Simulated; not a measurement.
# Run report: GdRh, geometry relaxation (part 1 of 4)

- system: GdRh (disordered cell, 18 atoms in the cell)
- method: DFT PBE, scalar-relativistic, plane waves, PAW, spin-polarised

It belongs to a series of runs on one base structure; here: the quenched cell relaxed, volume free. Figures and captions count atoms from 1; the log counts them from 0 in places.

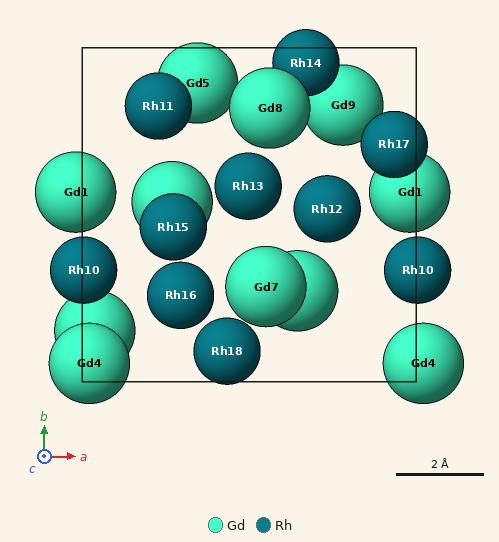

Fig. 1: The input geometry (spheres-only view of the cell of the calculation, along the c axis; atoms are numbered from 1 in the order of the input). An atom can appear more than once, as a periodic image.

### The input
```yaml
crystal:
  lattice:
    - [7.69928822, 0.0, 0.0]
    - [0.0, 7.69928822, 0.0]
    - [0.0, 0.0, 7.69928822]
  atoms:
    - { symbol: Gd, position: [0.9805979805, 0.5682220569, 0.6109755397], spin: 7.67 }
    - { symbol: Gd, position: [0.0380368905, 0.1534287673, 0.0502540149], spin: 7.67 }
    - { symbol: Gd, position: [0.2696741437, 0.5395099632, 0.1666503688], spin: 7.67 }
    - { symbol: Gd, position: [0.0217626745, 0.0553761671, 0.6404956081], spin: 7.67 }
    - { symbol: Gd, position: [0.3455018091, 0.8947769071, 0.4216366929], spin: 7.67 }
    - { symbol: Gd, position: [0.6453270752, 0.2726189219, 0.3389117442], spin: 7.67 }
    - { symbol: Gd, position: [0.5502218236, 0.2854036529, 0.8487315055], spin: 7.67 }
    - { symbol: Gd, position: [0.5617619907, 0.8198417969, 0.9173184774], spin: 7.67 }
    - { symbol: Gd, position: [0.7806048972, 0.8287370397, 0.2886261826], spin: 7.67 }
    - { symbol: Rh, position: [0.004531411, 0.3346069266, 0.3511026397], spin: 0.18 }
    - { symbol: Rh, position: [0.2284085787, 0.8258979663, 0.9659923244], spin: 0.18 }
    - { symbol: Rh, position: [0.7338606449, 0.5180659127, 0.1223759595], spin: 0.18 }
    - { symbol: Rh, position: [0.4972943847, 0.5858883159, 0.5303727332], spin: 0.18 }
    - { symbol: Rh, position: [0.6700626725, 0.9556446476, 0.5864059669], spin: 0.18 }
    - { symbol: Rh, position: [0.2729816242, 0.4641712304, 0.7875416079], spin: 0.18 }
    - { symbol: Rh, position: [0.2947467034, 0.2590783982, 0.5055373878], spin: 0.18 }
    - { symbol: Rh, position: [0.9346683945, 0.7109067408, 0.9032038268], spin: 0.18 }
    - { symbol: Rh, position: [0.4340686895, 0.0919972459, 0.1180791443], spin: 0.18 }
basis:
  ecutwfc: 420
kpoints:
  mp_grid: { grid: [1, 1, 1] }
hamiltonian:
  xc: pbe
scf:
  occupations: { method: gaussian, width: 0.05 }
  lower_state_search: "off"
output:
  forces: true
  stress: true
  eigenvalues: true
  populations: true
magnetization:
  spin_polarized: true
relax:
  adjacent_minimum: "off"
  f_tol: 0.05
  max_steps: 45
  cell: { stress_tol: 0.3, fix: [shape] }
```

Machine: 8 threads of Intel Xeon @ 2.50GHz (Skylake/Cascade Lake), 32 GiB of memory available, shared host.

Launch command:
```bash
dft run input.yaml --threads 8 --pin off --max-ram 14336MiB --backend cpu --events-out ev --progress --plain --runs-dir out
```

### Output
```
Gd: projections on atomic orbitals take those of the free atom [Kr 4d10] 4f7 5s2 5p6 5d1 6s2, of charge +0.00 (hamiltonian.pseudopotentials.projection_atoms); the dataset's partial waves leave at most 2.5e-4 of an orbital's norm unspanned inside its sphere
Engine: dft, x86_64-unknown-linux-gnu
Pseudopotentials: kind: paw
Pseudopotential: Gd, paw, valence charge 18, recommended cutoff 420 eV (normal), Gd.paw
Pseudopotential: Rh, paw, valence charge 17, recommended cutoff 420 eV (normal), Rh.paw
Functional definition: PBE
  parameter kappa = 0.804
  parameter beta = 0.06672455060314922
  exchange = pbe_x(kappa = kappa, mu = beta*pi^2/3)
  correlation = pbe_c(beta = beta)
Crystal: 18 atoms, lattice volume = 456.406 Å³
Basis set: ecut = 420 eV, 8925 PW (Γ), exchange–correlation on 108×108×108 points (8 copies of the dense FFT grid, shifted against one another)
Bands: 232, of which v1, the nominal top of the filled ones, is band 158 counted from 1 (157 counted from 0)
Symmetry: 1 space group operations
Space group: P1 (ITA 1), of the structure as read, at distance tolerance 7.7e-5 Å
Magnetic group: BNS 1.1 (UNI 1), of the structure as read, at distance tolerance 7.7e-5 Å
k-points: 1
Non-local potential: Gd, projectors of the file, l = 0: 3, l = 1: 2, l = 2: 2, l = 3: 3
Non-local potential: Rh, projectors of the file, l = 0: 3, l = 1: 2, l = 2: 2, l = 3: 1
PAW form: soft (Blöchl's): semilocal exchange-correlation on the pseudo side does not see the compensation charge
PAW one-centre angular grid: Gd, 590 points (default); XC on 64 Gauss nodes
PAW one-centre angular grid: Rh, 590 points (default); XC on 64 Gauss nodes
Initial density: superposition of atomic densities (chi_scale 0.1, normalization cell, long waves kept (reshape's long-wave potential 0.09 eV rms))
Starting moments: Σ|m| = 70.65 μB on 18 of 18 sites
Initial wavefunctions: pseudopotential atomic-orbital guess
Functional: x = pbe(κ = 0.804, μ = 0.2195149727645171), c = pbe(β = 0.06672455060314922)
SCF iter   1: F=—  HF=-141816.228260 eV  |F-HF|=—  |Δ(HF+E_count)|=         —  Δρ=6.96e-1 (↑2.96e-1 ↓6.96e-1)  dr2=6.60e3  dr2_m=2.63e2  M=15.017 μB ∫|m|=15.110 μB  β_m=0.30  ethr=3.10e-3  ⟨swp⟩=6.0  Hψ=1516  notcnv=0
preconditioner: auto → Resta (q_TF=auto, 2.565 Å⁻¹)  ε∞=7.6  [insulator: Δε(μ)=0.118 eV  Ē_g=10.160 eV  σ=0.050 eV  W_gap=0.90  n_scr=122 (ndim 8)  ℏωp=26.1 eV  f_vac=0.000  D(μ)=7.88/eV (n_scr^D=32)  ε∞_Penn≈7.6]
spin=Collinear: Resta preconditioning applied to the charge; magnetization (m = ρ↑ − ρ↓) channel mixes plain (no charge-response kernel on spin).
SCF iter   2: F=—  HF=-142960.582599 eV  |F-HF|=—  |Δ(HF+E_count)|=    1.14e3  Δρ=7.39e-1 (↑7.39e-1 ↓4.24e-1)  dr2=6.54e3  dr2_m=1.32e2  M=7.166 μB ∫|m|=7.626 μB  β_m=0.30  ethr=3.10e-3  ⟨swp⟩=17.0  Hψ=2348  notcnv=0  defer=81
SCF iter   3: F=—  HF=-141774.172710 eV  |F-HF|=—  |Δ(HF+E_count)|=    1.19e3  Δρ=4.73e-1 (↑4.73e-1 ↓3.73e-1)  dr2=3.36e3  dr2_m=5.47e1  M=21.108 μB ∫|m|=21.327 μB  β_m=0.30  ethr=3.10e-3  ⟨swp⟩=9.0  Hψ=1642  notcnv=0  defer=87
SCF iter   4: F=—  HF=-141881.492403 eV  |F-HF|=—  |Δ(HF+E_count)|=    1.07e2  Δρ=5.15e-1 (↑4.51e-1 ↓5.15e-1)  dr2=5.20e3  dr2_m=5.90e1  M=5.127 μB ∫|m|=5.280 μB  β_m=0.30  ethr=3.10e-3  ⟨swp⟩=13.0  Hψ=2680  notcnv=0  defer=86
SCF iter   5: F=—  HF=-142104.807331 eV  |F-HF|=—  |Δ(HF+E_count)|=    2.23e2  Δρ=5.72e-1 (↑4.53e-1 ↓5.72e-1)  dr2=5.80e3  dr2_m=2.09e1  M=5.725 μB ∫|m|=5.922 μB  β_m=0.30  ethr=3.10e-3  ⟨swp⟩=7.5  Hψ=1622  notcnv=0  defer=76
SCF iter   6: F=—  HF=-141636.700010 eV  |F-HF|=—  |Δ(HF+E_count)|=    4.68e2  Δρ=4.22e-1 (↑4.22e-1 ↓4.09e-1)  dr2=3.96e3  dr2_m=4.75e1  M=7.684 μB ∫|m|=8.208 μB  β_m=0.30  ethr=3.10e-3  ⟨swp⟩=8.5  Hψ=1653  notcnv=0  defer=83
SCF iter   7: F=—  HF=-141626.194897 eV  |F-HF|=—  |Δ(HF+E_count)|=    1.05e1  Δρ=4.31e-1 (↑4.10e-1 ↓4.31e-1)  dr2=4.22e3  dr2_m=6.76e0  M=4.799 μB ∫|m|=4.953 μB  β_m=0.30  ethr=3.10e-3  ⟨swp⟩=7.0  Hψ=1207  notcnv=0  defer=80
SCF iter   8: F=—  HF=-141634.435818 eV  |F-HF|=—  |Δ(HF+E_count)|=    8.24e0  Δρ=4.16e-1 (↑3.94e-1 ↓4.16e-1)  dr2=3.64e3  dr2_m=1.96e1  M=8.747 μB ∫|m|=8.894 μB  β_m=0.30  ethr=3.10e-3  ⟨swp⟩=3.0  Hψ=691  notcnv=0  defer=72
SCF iter   9: F=—  HF=-141633.106143 eV  |F-HF|=—  |Δ(HF+E_count)|=    1.33e0  Δρ=4.16e-1 (↑4.06e-1 ↓4.16e-1)  dr2=3.33e3  dr2_m=9.92e1  M=16.203 μB ∫|m|=16.544 μB  β_m=0.30  ethr=3.10e-3  ⟨swp⟩=2.0  Hψ=445  notcnv=0  defer=72
SCF iter  10: F=—  HF=-141754.103319 eV  |F-HF|=—  |Δ(HF+E_count)|=    1.21e2  Δρ=5.09e-1 (↑4.29e-1 ↓5.09e-1)  dr2=4.69e3  dr2_m=2.05e1  M=4.111 μB ∫|m|=4.709 μB  β_m=0.30  ethr=3.10e-3  ⟨swp⟩=7.0  Hψ=1067  notcnv=0  defer=71
SCF iter  11: F=—  HF=-141622.372322 eV  |F-HF|=—  |Δ(HF+E_count)|=    1.32e2  Δρ=4.03e-1 (↑3.75e-1 ↓4.03e-1)  dr2=2.76e3  dr2_m=1.84e2  M=24.301 μB ∫|m|=24.395 μB  β_m=0.30  ethr=3.10e-3  ⟨swp⟩=6.5  Hψ=1235  notcnv=0  defer=97
SCF iter  12: F=—  HF=-141630.251004 eV  |F-HF|=—  |Δ(HF+E_count)|=    7.88e0  Δρ=4.03e-1 (↑4.03e-1 ↓3.76e-1)  dr2=3.25e3  dr2_m=9.06e1  M=16.083 μB ∫|m|=16.221 μB  β_m=0.30  ethr=3.10e-3  ⟨swp⟩=7.0  Hψ=1252  notcnv=0  defer=78
SCF iter  13: F=—  HF=-141634.666598 eV  |F-HF|=—  |Δ(HF+E_count)|=    4.42e0  Δρ=3.85e-1 (↑3.78e-1 ↓3.85e-1)  dr2=3.47e3  dr2_m=5.42e1  M=16.795 μB ∫|m|=17.155 μB  β_m=0.30  ethr=3.10e-3  ⟨swp⟩=6.0  Hψ=1395  notcnv=0  defer=72
SCF iter  14: F=—  HF=-141713.511002 eV  |F-HF|=—  |Δ(HF+E_count)|=    7.88e1  Δρ=3.91e-1 (↑3.91e-1 ↓3.77e-1)  dr2=3.58e3  dr2_m=2.48e1  M=14.069 μB ∫|m|=14.390 μB  β_m=0.30  ethr=3.10e-3  ⟨swp⟩=7.0  Hψ=1426  notcnv=0  defer=94
SCF iter  15: F=—  HF=-141763.193680 eV  |F-HF|=—  |Δ(HF+E_count)|=    4.97e1  Δρ=5.20e-1 (↑5.20e-1 ↓4.13e-1)  dr2=5.29e3  dr2_m=7.56e1  M=1.286 μB ∫|m|=1.796 μB  β_m=0.30  ethr=3.10e-3  ⟨swp⟩=14.0  Hψ=2339  notcnv=0  defer=80
SCF iter  16: F=—  HF=-141603.305848 eV  |F-HF|=—  |Δ(HF+E_count)|=    1.60e2  Δρ=4.17e-1 (↑4.17e-1 ↓3.60e-1)  dr2=3.08e3  dr2_m=1.09e2  M=15.898 μB ∫|m|=16.376 μB  β_m=0.30  ethr=3.10e-3  ⟨swp⟩=7.0  Hψ=1508  notcnv=0  defer=85
SCF iter  17: F=—  HF=-141602.625094 eV  |F-HF|=—  |Δ(HF+E_count)|=   6.81e-1  Δρ=4.35e-1 (↑4.35e-1 ↓3.19e-1)  dr2=3.25e3  dr2_m=7.46e1  M=11.754 μB ∫|m|=12.105 μB  β_m=0.30  ethr=3.10e-3  ⟨swp⟩=6.0  Hψ=968  notcnv=0  defer=78
SCF iter  18: F=—  HF=-141648.117191 eV  |F-HF|=—  |Δ(HF+E_count)|=    4.55e1  Δρ=3.90e-1 (↑3.90e-1 ↓3.71e-1)  dr2=2.91e3  dr2_m=1.14e2  M=18.779 μB ∫|m|=19.032 μB  β_m=0.30  ethr=3.10e-3  ⟨swp⟩=10.5  Hψ=2022  notcnv=0  defer=83
SCF iter  19: F=—  HF=-141766.113046 eV  |F-HF|=—  |Δ(HF+E_count)|=    1.18e2  Δρ=4.32e-1 (↑4.30e-1 ↓4.32e-1)  dr2=4.14e3  dr2_m=3.90e1  M=8.483 μB ∫|m|=9.624 μB  β_m=0.30  ethr=3.10e-3  ⟨swp⟩=9.0  Hψ=1869  notcnv=0  defer=80
SCF iter  20: F=—  HF=-141664.156975 eV  |F-HF|=—  |Δ(HF+E_count)|=    1.02e2  Δρ=4.01e-1 (↑4.01e-1 ↓3.93e-1)  dr2=3.85e3  dr2_m=4.31e1  M=14.736 μB ∫|m|=14.983 μB  β_m=0.30  ethr=3.10e-3  ⟨swp⟩=8.0  Hψ=1846  notcnv=0  defer=100
SCF iter  21: F=—  HF=-141608.462457 eV  |F-HF|=—  |Δ(HF+E_count)|=    5.57e1  Δρ=3.67e-1 (↑3.64e-1 ↓3.67e-1)  dr2=3.39e3  dr2_m=2.70e1  M=16.998 μB ∫|m|=17.407 μB  β_m=0.30  ethr=3.10e-3  ⟨swp⟩=7.5  Hψ=1675  notcnv=0  defer=105
SCF iter  22: F=—  HF=-141583.846062 eV  |F-HF|=—  |Δ(HF+E_count)|=    2.46e1  Δρ=3.04e-1 (↑2.51e-1 ↓3.04e-1)  dr2=1.64e3  dr2_m=5.60e1  M=24.855 μB ∫|m|=25.306 μB  β_m=0.30  ethr=3.10e-3  ⟨swp⟩=5.5  Hψ=1009  notcnv=0  defer=87
SCF iter  23: F=—  HF=-141664.567343 eV  |F-HF|=—  |Δ(HF+E_count)|=    8.07e1  Δρ=4.36e-1 (↑4.36e-1 ↓4.06e-1)  dr2=4.05e3  dr2_m=6.54e1  M=7.747 μB ∫|m|=8.574 μB  β_m=0.30  ethr=3.10e-3  ⟨swp⟩=10.0  Hψ=1751  notcnv=0  defer=80
SCF iter  24: F=—  HF=-141605.291651 eV  |F-HF|=—  |Δ(HF+E_count)|=    5.93e1  Δρ=3.86e-1 (↑3.23e-1 ↓3.86e-1)  dr2=2.42e3  dr2_m=1.23e2  M=21.456 μB ∫|m|=22.359 μB  β_m=0.30  ethr=3.10e-3  ⟨swp⟩=8.0  Hψ=1341  notcnv=0  defer=74
SCF iter  25: F=—  HF=-141585.905876 eV  |F-HF|=—  |Δ(HF+E_count)|=    1.94e1  Δρ=3.01e-1 (↑3.01e-1 ↓2.98e-1)  dr2=1.55e3  dr2_m=1.14e2  M=33.583 μB ∫|m|=33.814 μB  β_m=0.30  ethr=3.10e-3  ⟨swp⟩=6.5  Hψ=1017  notcnv=0  defer=75
SCF iter  26: F=—  HF=-141593.133599 eV  |F-HF|=—  |Δ(HF+E_count)|=    7.23e0  Δρ=3.15e-1 (↑2.78e-1 ↓3.15e-1)  dr2=1.65e3  dr2_m=8.79e1  M=29.973 μB ∫|m|=30.339 μB  β_m=0.30  ethr=3.10e-3  ⟨swp⟩=6.0  Hψ=1014  notcnv=0  defer=72
SCF iter  27: F=—  HF=-142031.629494 eV  |F-HF|=—  |Δ(HF+E_count)|=    4.38e2  Δρ=5.14e-1 (↑4.42e-1 ↓5.14e-1)  dr2=5.23e3  dr2_m=7.63e1  M=7.231 μB ∫|m|=8.677 μB  β_m=0.30  ethr=3.10e-3  ⟨swp⟩=14.5  Hψ=3025  notcnv=0  defer=87
SCF iter  28: F=—  HF=-141598.354135 eV  |F-HF|=—  |Δ(HF+E_count)|=    4.33e2  Δρ=3.43e-1 (↑3.17e-1 ↓3.43e-1)  dr2=1.81e3  dr2_m=1.49e2  M=32.586 μB ∫|m|=32.904 μB  β_m=0.30  ethr=3.10e-3  ⟨swp⟩=14.0  Hψ=2654  notcnv=0  defer=85
SCF iter  29: F=—  HF=-141599.488130 eV  |F-HF|=—  |Δ(HF+E_count)|=    1.13e0  Δρ=3.02e-1 (↑2.89e-1 ↓3.02e-1)  dr2=1.69e3  dr2_m=7.01e1  M=32.868 μB ∫|m|=33.815 μB  β_m=0.30  ethr=3.10e-3  ⟨swp⟩=5.0  Hψ=809  notcnv=0  defer=116
SCF iter  30: F=—  HF=-141589.336801 eV  |F-HF|=—  |Δ(HF+E_count)|=    1.02e1  Δρ=2.66e-1 (↑2.09e-1 ↓2.66e-1)  dr2=4.49e2  dr2_m=1.66e2  M=49.255 μB ∫|m|=49.718 μB  β_m=0.30  ethr=3.10e-3  ⟨swp⟩=8.0  Hψ=940  notcnv=0  defer=77
Mixer restart at iter 30: flushing history
spin-set hold was let go at iteration 30 (at or past its limit, not by a criterion on the site moments or on the charge that they waited for): the magnetisation degrees of freedom join the quasi-Newton model from the next iteration; the mixer history was flushed
SCF iter  31: F=—  HF=-141871.721931 eV  |F-HF|=—  |Δ(HF+E_count)|=    2.82e2  Δρ=3.94e-1 (↑3.53e-1 ↓3.94e-1)  dr2=3.26e3  dr2_m=5.58e1  M=28.550 μB ∫|m|=29.313 μB  β_m=0.15  ethr=3.10e-3  ⟨swp⟩=14.0  Hψ=2236  notcnv=0  defer=83  recentre
SCF iter  32: F=—  HF=-141687.383117 eV  |F-HF|=—  |Δ(HF+E_count)|=    1.84e2  Δρ=4.45e-1 (↑3.66e-1 ↓4.45e-1)  dr2=3.74e3  dr2_m=7.75e1  M=15.394 μB ∫|m|=16.467 μB  β_m=0.13  ethr=3.10e-3  ⟨swp⟩=8.5  Hψ=1956  notcnv=0  defer=103
SCF iter  33: F=—  HF=-141645.490170 eV  |F-HF|=—  |Δ(HF+E_count)|=    4.19e1  Δρ=3.25e-1 (↑2.99e-1 ↓3.25e-1)  dr2=2.04e3  dr2_m=6.11e1  M=32.455 μB ∫|m|=33.949 μB  β_m=0.17  ethr=3.10e-3  ⟨swp⟩=8.5  Hψ=1487  notcnv=0  defer=89
SCF iter  34: F=—  HF=-141602.124491 eV  |F-HF|=—  |Δ(HF+E_count)|=    4.34e1  Δρ=2.86e-1 (↑2.68e-1 ↓2.86e-1)  dr2=1.57e3  dr2_m=6.94e1  M=39.529 μB ∫|m|=39.824 μB  β_m=0.07  ethr=3.10e-3  ⟨swp⟩=7.5  Hψ=1200  notcnv=0  defer=69
SCF iter  35: F=—  HF=-141652.097826 eV  |F-HF|=—  |Δ(HF+E_count)|=    5.00e1  Δρ=3.17e-1 (↑2.68e-1 ↓3.17e-1)  dr2=1.84e3  dr2_m=6.41e1  M=38.999 μB ∫|m|=39.743 μB  β_m=0.03  ethr=3.10e-3  ⟨swp⟩=7.0  Hψ=1433  notcnv=0  defer=75
SCF iter  36: F=—  HF=-141660.021968 eV  |F-HF|=—  |Δ(HF+E_count)|=    7.92e0  Δρ=2.67e-1 (↑2.61e-1 ↓2.67e-1)  dr2=1.35e3  dr2_m=7.70e1  M=44.321 μB ∫|m|=45.049 μB  β_m=0.19  ethr=3.10e-3  ⟨swp⟩=6.5  Hψ=1467  notcnv=0  defer=71
SCF iter  37: F=—  HF=-141741.671823 eV  |F-HF|=—  |Δ(HF+E_count)|=    8.16e1  Δρ=3.93e-1 (↑3.93e-1 ↓2.78e-1)  dr2=2.67e3  dr2_m=4.36e1  M=31.771 μB ∫|m|=32.478 μB  β_m=0.13  ethr=3.10e-3  ⟨swp⟩=10.0  Hψ=1709  notcnv=0  defer=91
SCF iter  38: F=—  HF=-141610.233547 eV  |F-HF|=—  |Δ(HF+E_count)|=    1.31e2  Δρ=2.48e-1 (↑2.17e-1 ↓2.48e-1)  dr2=8.26e2  dr2_m=8.56e1  M=48.307 μB ∫|m|=50.057 μB  β_m=0.20  ethr=3.10e-3  ⟨swp⟩=8.5  Hψ=1658  notcnv=0  defer=74
SCF iter  39: F=—  HF=-141652.923143 eV  |F-HF|=—  |Δ(HF+E_count)|=    4.27e1  Δρ=4.44e-1 (↑4.44e-1 ↓2.97e-1)  dr2=2.77e3  dr2_m=1.57e2  M=26.648 μB ∫|m|=27.836 μB  β_m=0.14  ethr=3.10e-3  ⟨swp⟩=15.0  Hψ=1878  notcnv=0  defer=77  recentre
SCF iter  40: F=—  HF=-141630.085310 eV  |F-HF|=—  |Δ(HF+E_count)|=    2.28e1  Δρ=3.00e-1 (↑2.67e-1 ↓3.00e-1)  dr2=1.70e3  dr2_m=5.14e1  M=38.925 μB ∫|m|=39.239 μB  β_m=0.03  ethr=3.10e-3  ⟨swp⟩=11.5  Hψ=1837  notcnv=0  defer=77
SCF iter  41: F=—  HF=-141611.639400 eV  |F-HF|=—  |Δ(HF+E_count)|=    1.84e1  Δρ=2.31e-1 (↑2.31e-1 ↓2.27e-1)  dr2=6.08e2  dr2_m=1.15e2  M=52.913 μB ∫|m|=53.110 μB  β_m=0.15  ethr=3.10e-3  ⟨swp⟩=5.0  Hψ=836  notcnv=0  defer=84
SCF iter  42: F=—  HF=-141695.909250 eV  |F-HF|=—  |Δ(HF+E_count)|=    8.43e1  Δρ=4.91e-1 (↑3.30e-1 ↓4.91e-1)  dr2=3.64e3  dr2_m=1.52e2  M=19.568 μB ∫|m|=21.161 μB  β_m=0.12  ethr=3.10e-3  ⟨swp⟩=12.0  Hψ=1654  notcnv=0  defer=75  recentre
SCF iter  43: F=—  HF=-141599.701745 eV  |F-HF|=—  |Δ(HF+E_count)|=    9.62e1  Δρ=1.78e-1 (↑1.74e-1 ↓1.78e-1)  dr2=6.73e1  dr2_m=1.17e2  M=54.120 μB ∫|m|=54.925 μB  β_m=0.14  ethr=3.10e-3  ⟨swp⟩=7.0  Hψ=1311  notcnv=0  defer=75
SCF iter  44: F=—  HF=-141622.602602 eV  |F-HF|=—  |Δ(HF+E_count)|=    2.29e1  Δρ=3.03e-1 (↑2.96e-1 ↓3.03e-1)  dr2=1.91e3  dr2_m=4.91e1  M=36.974 μB ∫|m|=37.766 μB  β_m=0.09  ethr=3.10e-3  ⟨swp⟩=6.5  Hψ=947  notcnv=0  defer=79  recentre
SCF iter  45: F=—  HF=-141608.478561 eV  |F-HF|=—  |Δ(HF+E_count)|=    1.41e1  Δρ=2.24e-1 (↑1.64e-1 ↓2.24e-1)  dr2=5.24e2  dr2_m=7.20e1  M=52.999 μB ∫|m|=53.979 μB  β_m=0.04  ethr=3.10e-3  ⟨swp⟩=6.0  Hψ=1085  notcnv=0  defer=77
SCF iter  46: F=—  HF=-141638.020563 eV  |F-HF|=—  |Δ(HF+E_count)|=    2.95e1  Δρ=3.41e-1 (↑2.28e-1 ↓3.41e-1)  dr2=1.91e3  dr2_m=4.66e1  M=38.999 μB ∫|m|=40.051 μB  β_m=0.03  ethr=3.10e-3  ⟨swp⟩=6.5  Hψ=1248  notcnv=0  defer=76  recentre
SCF iter  47: F=—  HF=-141606.276661 eV  |F-HF|=—  |Δ(HF+E_count)|=    3.17e1  Δρ=1.78e-1 (↑1.48e-1 ↓1.78e-1)  dr2=7.87e1  dr2_m=9.52e1  M=55.614 μB ∫|m|=56.269 μB  β_m=0.03  ethr=3.10e-3  ⟨swp⟩=5.5  Hψ=1213  notcnv=0  defer=76
SCF iter  48: F=—  HF=-141608.141109 eV  |F-HF|=—  |Δ(HF+E_count)|=    1.86e0  Δρ=1.51e-1 (↑1.33e-1 ↓1.51e-1)  dr2=2.45e1  dr2_m=7.70e1  M=54.418 μB ∫|m|=57.028 μB  β_m=0.10  ethr=3.10e-3  ⟨swp⟩=4.0  Hψ=726  notcnv=0  defer=73
SCF iter  49: F=—  HF=-141610.853618 eV  |F-HF|=—  |Δ(HF+E_count)|=    2.71e0  Δρ=1.36e-1 (↑1.23e-1 ↓1.36e-1)  dr2=1.42e2  dr2_m=4.20e1  M=53.386 μB ∫|m|=55.639 μB  β_m=0.13  ethr=3.10e-3  ⟨swp⟩=6.0  Hψ=889  notcnv=0  defer=77
```

Time and hardware: the PBE cell relaxation behind this (18 atoms in its input) took 1.9 min of wall time on 8 threads of Intel Xeon Platinum 8259CL (Skylake/Cascade Lake). The machine was shared with other jobs. The program was a development build.
